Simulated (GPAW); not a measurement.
# Charge redistribution in TiSe

TiSe (space group P6₃/mmc, No. 194), with a = 3.428 Å and c = 6.777 Å. Plotted is the density by PBE in GPAW (a 450 eV cutoff and 6 × 6 × 3 k-points) minus the superposed densities of free spherical atoms, in a plane that holds the shortest Se–Ti distance. The geometry is the one relaxed with PBE. Red marks more electrons than in the free atoms, blue fewer; grey discs hide the 0.65 Å about each nucleus in or near the plane.

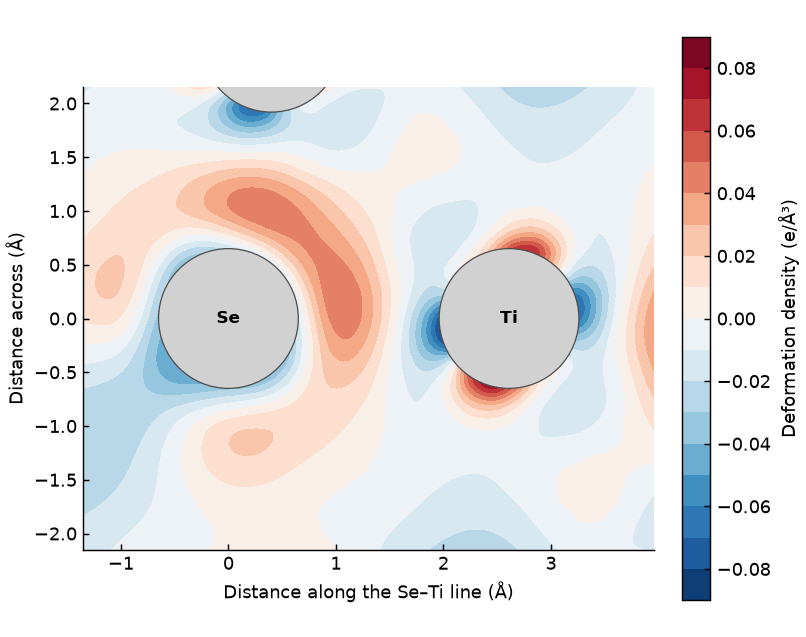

Se and Ti are 2.60 Å apart, and the deformation density between them is highest about halfway, at 0.052 e/Å³. Summed over the region nearest to each atom, the charges are Se −0.06 e and Ti +0.06 e (positive: electrons lost). Charges counted in this way are much smaller than oxidation numbers. The structure is taken as given: this run doesn't tell whether it is the form that the compound takes at room conditions.

Values given without a source come from calculations.

Measured cost: 16 s on 4 MPI ranks of Arm Neoverse N1, shared host (GPAW, SCF and density, PBE, TiSe, 4 atoms, k-mesh 6×6×3, cutoff 450 eV).
